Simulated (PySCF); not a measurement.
# C₂H₁₀AlB: what the fields show

Input

```
{"job": {"kind": "nmr", "xc": "PBE0", "basis": "pcSseg-1", "pop": false}, "charge": 0, "multiplicity": 1}
Al     0.102697    -0.019620     0.070603
C     -0.331236    -0.601650     1.924829
H      0.508555    -1.097258     2.422805
H     -1.169869    -1.306673     1.961962
H     -0.623306     0.244436     2.558661
C      1.592452    -0.889144    -0.924289
H      1.242309    -1.651823    -1.629553
H      2.310653    -1.387054    -0.264659
H      2.158665    -0.165651    -1.523271
B     -1.216792     1.394692    -0.960837
H     -1.928083     0.782729    -0.181570
H     -1.676707     2.392697    -1.373848
H     -0.823588     0.616726    -1.814421
H     -0.145749     1.687595    -0.266412
```

Command:

```sh
OMP_NUM_THREADS=1 python ens_run.py task.json out
```

Geometry: GFN2-xTB.

Method: PySCF 2.14.0, PBE0/pcSseg-1, SCF density, gas phase, non-relativistic.

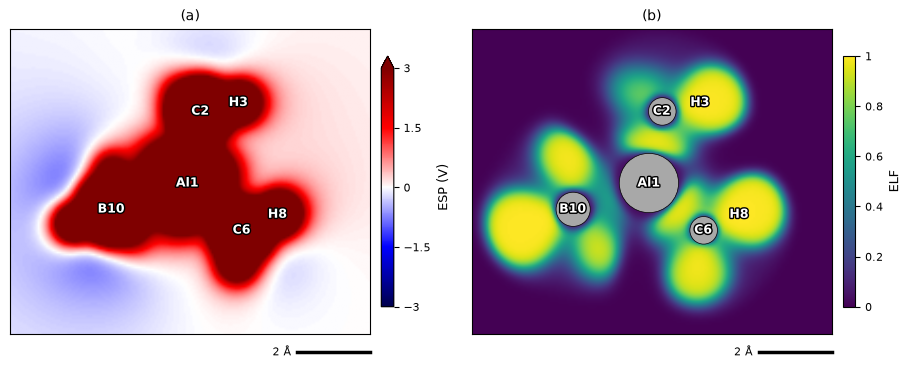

Figure 1. (a) electrostatic potential; (b) electron localisation function on the plane of atoms C2, Al1 and B10. Grey discs cover the atomic cores in the ELF map.

> What does the map show?

Atoms in the plane: Al, C, H and B. C–Al (1.99 Å): the ELF peaks at about 0.95 between the atoms, as expected for a shared but strongly polarised pair. Al–B (2.19 Å): the ELF peaks at about 0.55 in the valence shell of B, 1.0 Å from its nucleus, and is about 0.50 at the midpoint. C–H (1.09 Å): the ELF climbs to about 1 towards the hydrogen, as it does in any bond to H; a covalent bond by its length. In this plane, outside the dense part of the molecule, the potential is most negative (−0.7 V) near H12, which lies off the plane.

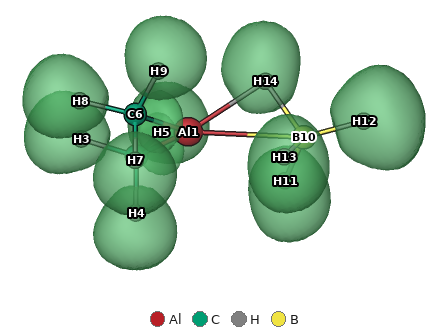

Figure 2. Isosurface of the ELF at 0.9 (green), seen from one side. Core shells and regions of very low density are left out.

> Describe the localisation domains.

The surface consists of two regions between bonded Al–C atoms (shared pairs) and ten regions around hydrogen nuclei.

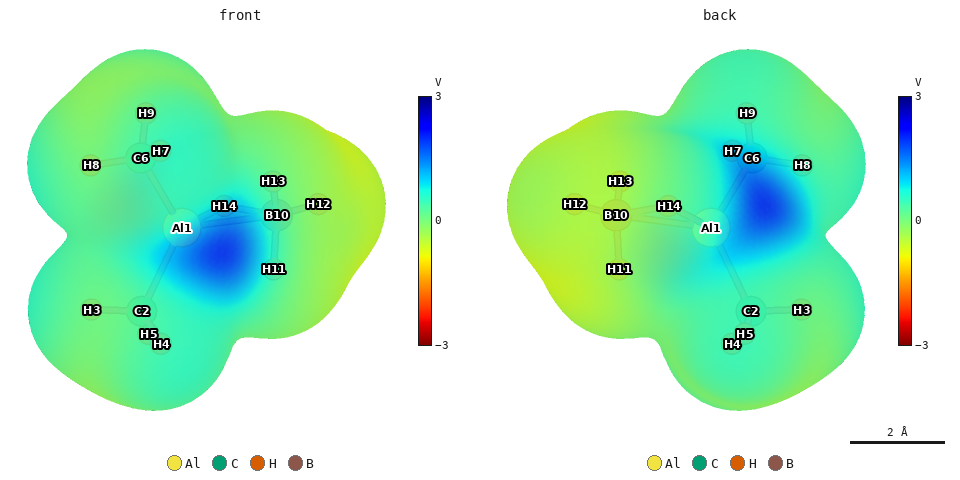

Figure 3. The electrostatic potential painted on the density surface at 0.001 e/bohr³, seen from the front and from behind; red is negative and blue positive.

> Which sites attract a positive test charge, and which a negative one?

A positive charge is drawn to the negative regions and a negative charge to the positive ones. The most negative region (about −0.7 V) lies over H12, the most positive (about +2.0 V) over Al1.

> What dipole moment does the calculation give?

Its dipole moment is 1.68 D.

Run time: the PBE0/pcSseg-1 NMR shielding run behind this (14 atoms in its input) took 17 s on one thread of Arm Neoverse V1, with a peak memory of 0.58 GiB. The host was shared, so the time is rough.
